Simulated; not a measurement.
**Single-point calculation of Cd₃HgTe₄**

Cd₃HgTe₄ (P-4m2, 8 atoms in the cell), computed with DFT r2SCAN, scalar-relativistic, plane waves, PAW.

The structure was made by a generator, so it may or may not be a known phase. The run did not end well. Figures and captions count atoms from 1; the log counts them from 0 in places.

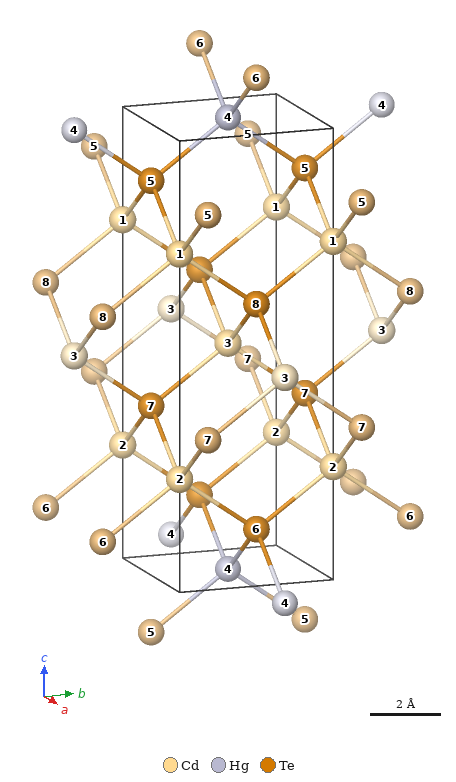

The input geometry (ball-and-stick view of the cell of the calculation, seen slightly off an axis; neighbours outside the cell are drawn fainter; atoms are numbered from 1 in the order of the input).

Input file:
```yaml
crystal:
  lattice:
    - [4.6873537445, 0.0, 0.0]
    - [0.0, 4.6873537445, 0.0]
    - [0.0, 0.0, 13.2426445418]
  atoms:
    - { symbol: Cd, position: [0.0, 0.0, 0.7495205651] }
    - { symbol: Cd, position: [0.0, 0.0, 0.2504794349] }
    - { symbol: Cd, position: [0.5, 0.5, 0.5] }
    - { symbol: Hg, position: [0.5, 0.5, 0.0] }
    - { symbol: Te, position: [0.5, 0.0, 0.8739644872] }
    - { symbol: Te, position: [0.0, 0.5, 0.1260355128] }
    - { symbol: Te, position: [0.5, 0.0, 0.3752774983] }
    - { symbol: Te, position: [0.0, 0.5, 0.6247225017] }
basis:
  ecutwfc: 500
kpoints:
  mp_grid: { grid: [8, 8, 4] }
  band_path:
    path:
      - [[0.0, 0.0, 0.0], [0.0, 0.5, 0.0], [0.5, 0.5, 0.0], [0.0, 0.0, 0.0], [0.0, 0.0, 0.5], [0.0, 0.5, 0.5], [0.5, 0.5, 0.5], [0.0, 0.0, 0.5]]
      - [[0.0, 0.5, 0.0], [0.0, 0.5, 0.5]]
      - [[0.5, 0.5, 0.0], [0.5, 0.5, 0.5]]
    npoints: 14
hamiltonian:
  xc: r2scan
scf:
  occupations: { method: gaussian, width: 0.01 }
  n_extra_bands: 20
output:
  forces: true
  stress: true
  eigenvalues: true
  populations: true
  dos: { projected: true, de: 0.02, nscf_kmesh: { grid: [10, 10, 5] } }
  bader: true
  write_density: true
  write_potential: true
  elf: true
  volumetric_format: npy
```

Hardware: 1 thread of Arm Neoverse V2, 24 GiB of memory available, shared host.

Launch command:
```bash
dft run input.yaml --threads 1 --pin off --max-ram 2560MiB --backend cpu --events-out ev --progress --plain --runs-dir out
```

Output:
```
scf.n_extra_bands = 20 over 72 filled bands (N_el = 144.0): the run solves 92 bands
Engine: dft, aarch64-unknown-linux-gnu
Pseudopotentials: kind: paw
Pseudopotential: Cd, paw, valence charge 20, recommended cutoff 500 eV (meta_gga), Cd.paw
Pseudopotential: Hg, paw, valence charge 20, recommended cutoff 500 eV (meta_gga), Hg.paw
Pseudopotential: Te, paw, valence charge 16, recommended cutoff 500 eV (meta_gga), Te.paw
Functional definition: r2SCAN
  parameter k0 = 0.174
  parameter k1 = 0.065
  parameter a1 = 4.9479
  exchange = r2scan_x(k0 = k0, k1 = k1, a1 = a1)
  correlation = r2scan_c
Crystal: 8 atoms, lattice volume = 290.958 Å³
Basis set: ecut = 500 eV, 7337 PW (Γ), exchange–correlation on 144×144×400 points (64 copies of the dense FFT grid, shifted against one another)
Bands: 92, of which v1, the nominal top of the filled ones, is band 72 counted from 1 (71 counted from 0)
Symmetry: 8 space group operations
Space group: P-4m2 (ITA 115), of the structure as read, at distance tolerance 6.6e-5 Å
k-points: 45 of 256 (time reversal used)
Non-local potential: Cd, projectors of the file, l = 0: 3, l = 1: 2, l = 2: 2, l = 3: 1
Non-local potential: Hg, projectors of the file, l = 0: 3, l = 1: 2, l = 2: 2, l = 3: 1
Non-local potential: Te, projectors of the file, l = 0: 2, l = 1: 2, l = 2: 2, l = 3: 2
PAW form: soft (Blöchl's): semilocal exchange-correlation on the pseudo side does not see the compensation charge
PAW frozen core: Cd, regenerated for the run's functional (the file was generated under x = pbe(κ = 0.804, μ = 0.2195149727645171), c = pbe(β = 0.06672455060314922))
PAW frozen core: Hg, regenerated for the run's functional (the file was generated under x = pbe(κ = 0.804, μ = 0.2195149727645171), c = pbe(β = 0.06672455060314922))
PAW frozen core: Te, regenerated for the run's functional (the file was generated under x = pbe(κ = 0.804, μ = 0.2195149727645171), c = pbe(β = 0.06672455060314922))
PAW one-centre angular grid: Cd, 590 points (default); XC on 160 Gauss nodes
PAW one-centre angular grid: Hg, 590 points (default); XC on 160 Gauss nodes
PAW one-centre angular grid: Te, 590 points (default); XC on 160 Gauss nodes
Initial density: superposition of atomic densities (neutral atoms: chi_scale 0, normalization atom), corrected by the library's trained network
Initial wavefunctions: pseudopotential atomic-orbital guess
Functional: x = r2scan, c = r2scan; τ floored in thin density (d = 2e-4 eV/Å³)
SCF iter   1: F=—  HF=-66615.396887 eV  |F-HF|=—  |Δ(HF+E_count)|=         —  Δρ=4.75e-3  dr2=4.57e-2  dr2_τ=4.80e-2  ethr=1.77e-3  ⟨swp⟩=6.4  Hψ=15791  notcnv=0  defer=307
preconditioner: auto → Resta (q_TF=auto, 2.426 Å⁻¹)  ε∞=3.3  [insulator: Δε(μ)=0.557 eV  Ē_g=12.244 eV  σ=0.010 eV  W_gap=1.00  n_scr=74 (ndim 8)  ℏωp=18.5 eV  f_vac=0.207  D(μ)=0.00/eV (n_scr^D=0)  ε∞_Penn≈3.3]
SCF iter   2: F=—  HF=-66615.410937 eV  |F-HF|=—  |Δ(HF+E_count)|=   1.40e-2  Δρ=2.42e-3  dr2=7.94e-3  dr2_τ=1.87e-3  ethr=3.17e-5  ⟨swp⟩=3.0  Hψ=6888  notcnv=0  defer=633
SCF iter   3: F=—  HF=-66615.414380 eV  |F-HF|=—  |Δ(HF+E_count)|=   3.44e-3  Δρ=7.72e-4  dr2=1.28e-3  dr2_τ=8.35e-5  ethr=5.51e-6  ⟨swp⟩=3.0  Hψ=6676  notcnv=0  defer=633
SCF iter   4: F=—  HF=-66615.415046 eV  |F-HF|=—  |Δ(HF+E_count)|=   6.67e-4  Δρ=1.30e-4  dr2=8.35e-5  dr2_τ=3.95e-6  ethr=8.89e-7  ⟨swp⟩=2.0  Hψ=5394  notcnv=0  defer=633
SCF iter   5: F=—  HF=-66615.415009 eV  |F-HF|=—  |Δ(HF+E_count)|=   3.76e-5  Δρ=5.55e-5  dr2=1.27e-5  dr2_τ=3.99e-7  ethr=5.80e-8  ⟨swp⟩=2.0  Hψ=6027  notcnv=0  defer=633
SCF iter   6: F=—  HF=-66615.415016 eV  |F-HF|=—  |Δ(HF+E_count)|=   7.29e-6  Δρ=1.19e-5  dr2=1.12e-6  dr2_τ=2.19e-8  ethr=8.80e-9  ⟨swp⟩=2.0  Hψ=5127  notcnv=0  defer=633
SCF iter   7: F=—  HF=-66615.415016 eV  |F-HF|=—  |Δ(HF+E_count)|=   3.83e-7  Δρ=6.09e-6  dr2=3.11e-7  dr2_τ=4.02e-9  ethr=7.76e-10  ⟨swp⟩=2.0  Hψ=5577  notcnv=0  defer=633
SCF iter   8: F=-66615.415016 eV  HF=-66615.415016 eV  |F-HF|=4.09e-9  |Δ(HF+E_count)|=   7.77e-9  Δρ=1.34e-6  dr2=6.42e-9  dr2_τ=2.62e-10  ethr=6.94e-11  ⟨swp⟩=17.3  Hψ=32240  notcnv=0
SCF 1 converged in 8 iterations: F = -66615.415016 eV  dr2 = 6.42e-9
  greatest PAW one-centre occupation: 1.001 electrons in one spin orbital (limit 2), on the Cd atom at site 2 (counted from 0), in its partial waves of l = 1
```

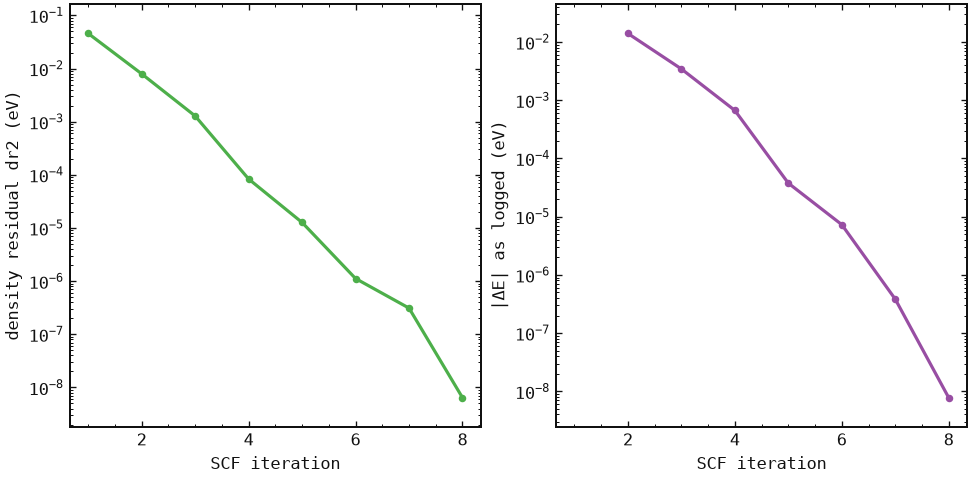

Convergence of the self-consistent field: density residual dr2 and size of the energy change against the SCF iteration. The run ended after 8 iterations.

```
NSCF: frozen V_eff on 129 k-points
NSCF: frozen V_eff on 63 k-points
```

Outcome:

| quantity | value |
| --- | --- |
| outcome | stopped at the time limit |
| space group (tolerance 0.01 Å) | P-4m2 (115) |
| wall time | 14 min |
| peak memory | 2 GiB |

The run was cut off by its time limit, so the output is incomplete.
